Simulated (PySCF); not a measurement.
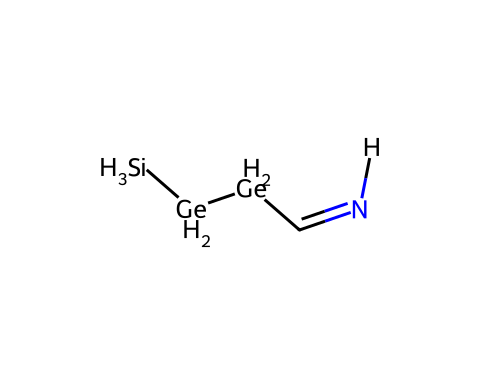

A structural formula.

Question: Give its SMILES.

Answer: [H]/N=[CH]\[GeH2][GeH2][SiH3]

Question: Give the formula, hydrogens included.

Answer: CH9Ge2NSi.

Question: An optimisation with GFN2-xTB gave a structure of which point group?

Answer: C1. Other conformers may differ.

The parts below concern this one geometry. Atoms keep their numbers from picture to picture. The geometry was computed by an optimisation with GFN2-xTB. No frequency run is at hand to confirm it as a minimum.

Geometry

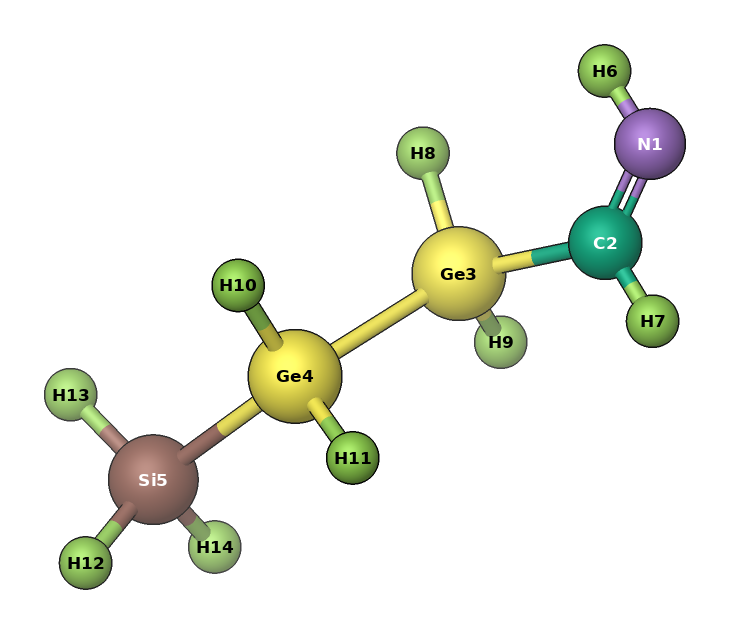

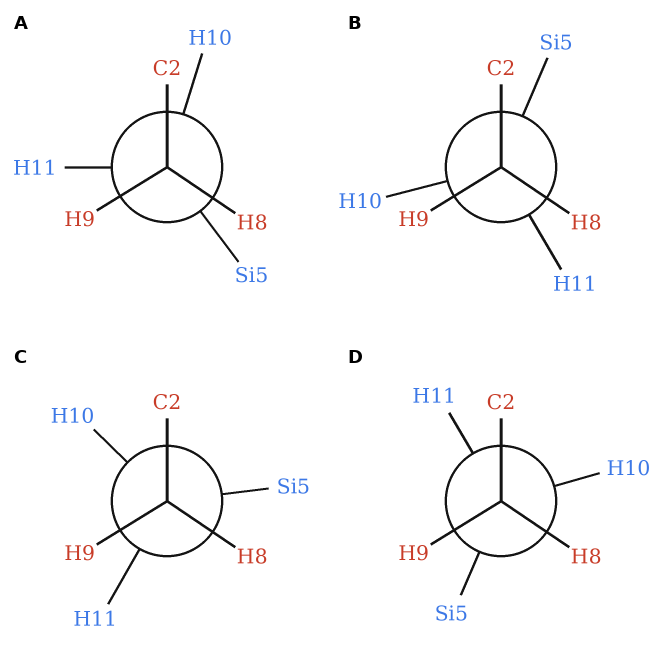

Distant atoms are faded towards the background colour. Bonds that would overlap in a projection are set slightly apart. No frequency run is at hand to confirm it as a minimum.

Question: Which Newman projection shows the view along Ge3–Ge4, with Ge3 in front?

Answer: D. The torsion angle C2–Ge3–Ge4–Si5 is −157°, antiperiplanar (anti).

Spin–spin coupling

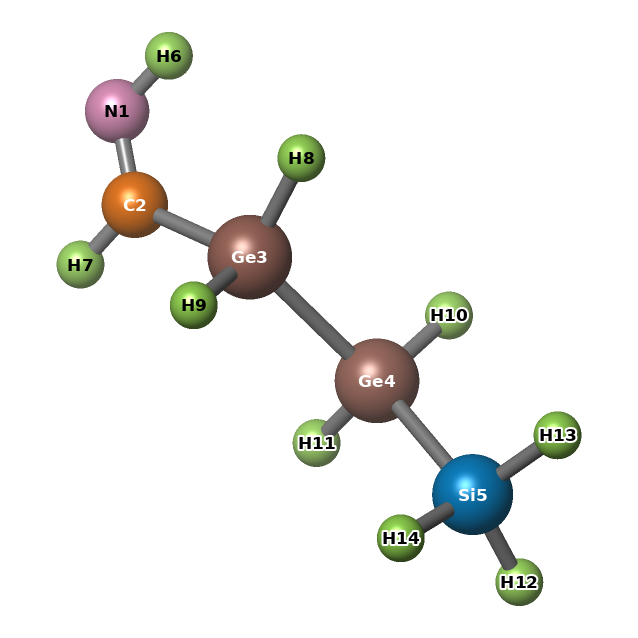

No frequency run is at hand to confirm it as a minimum. Method: B3LYP/pcJ-1 (pcSseg-1 on Ge) indirect spin-spin coupling, non-relativistic, gas phase (PySCF 2.14.0). Isotopes: 13C, 1H, 15N, 29Si.

Give the spin–spin coupling constants of these pairs, with the number of bonds between them: N1/H6, N1/C2, Si5/H13, Si5/H14, Si5/H12, N1/H7, Si5/H11, Si5/H10, N1/H8, C2/Si5.

| pair | bonds apart | J (Hz) |
| --- | --- | --- |
| N1, H6 | 1 | −50.0 |
| N1, C2 | 1 | −3.3 |
| Si5, H13 | 1 | −215.0 |
| Si5, H14 | 1 | −213.8 |
| Si5, H12 | 1 | −219.2 |
| N1, H7 | 2 | −11.7 |
| Si5, H11 | 2 | −7.5 |
| Si5, H10 | 2 | −8.8 |
| N1, H8 | 3 | −1.7 |
| C2, Si5 | 3 | −3.4 |

Dipole moment

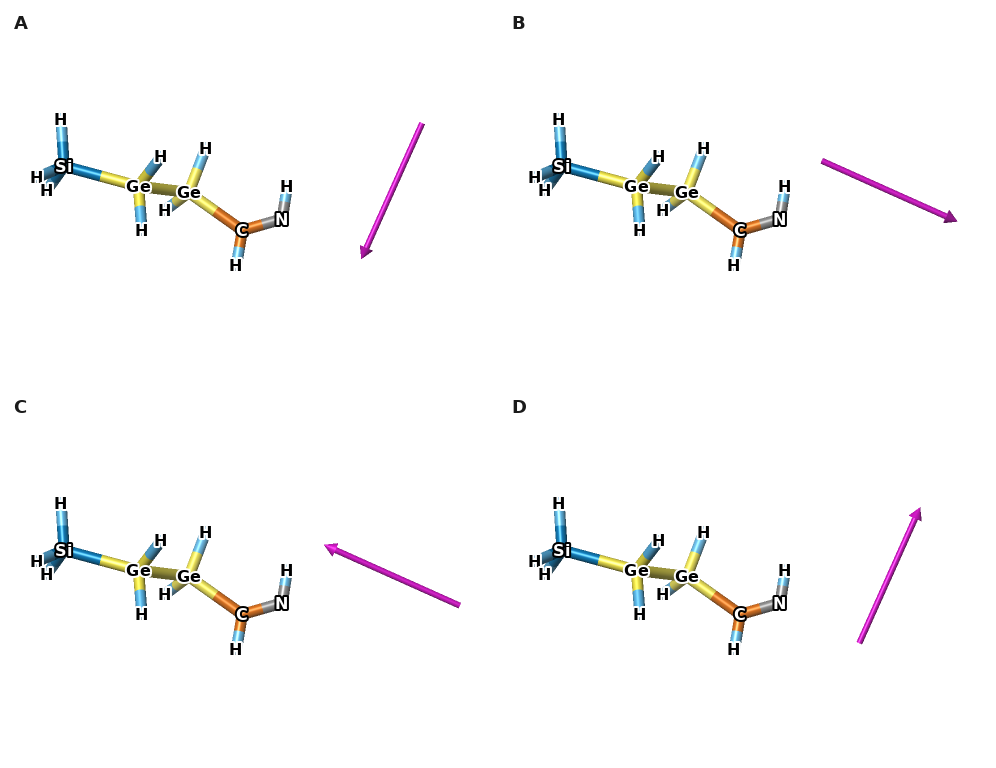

The same molecule four times, each with an arrow. No frequency run is at hand to confirm it as a minimum. Method: B3LYP/pcJ-1 (pcSseg-1 on Ge), gas phase (PySCF 2.14.0).

Question: Which arrow points along the dipole moment, from the negative to the positive end?

Answer: C. The dipole moment is 2.21 D.

Quadrupole coupling

No frequency run is at hand to confirm it as a minimum. Electric field gradients from the ground-state density, B3LYP/pcJ-1 (pcSseg-1 on Ge) (PySCF 2.14.0), non-relativistic apart from any core potentials.

Give the largest field-gradient component, the quadrupole coupling constant and the asymmetry for 14N at N1 (Q = 20.44 mb), 73Ge at Ge3 (Q = −196 mb), 73Ge at Ge4 (Q = −196 mb).

| atom | V_zz (a.u.) | e²qQ/h (MHz) | η |
| --- | --- | --- | --- |
| N1 | −1.028 | −4.94 | 0.53 |
| Ge3 | 0.278 | −12.79 | 0.62 |
| Ge4 | 0.391 | −17.99 | 0.71 |

The geometry is semi-empirical. Around Ge, Si such bond lengths and angles can be off by a tenth of an ångström or more and by several degrees, and values that hang on the shape move with them.

Timing: the PySCF run behind this (14 atoms in its input) took 2.1 min of wall time on one thread of Arm Neoverse V1, with a peak memory of 1.1 GiB. The host was shared with other jobs.
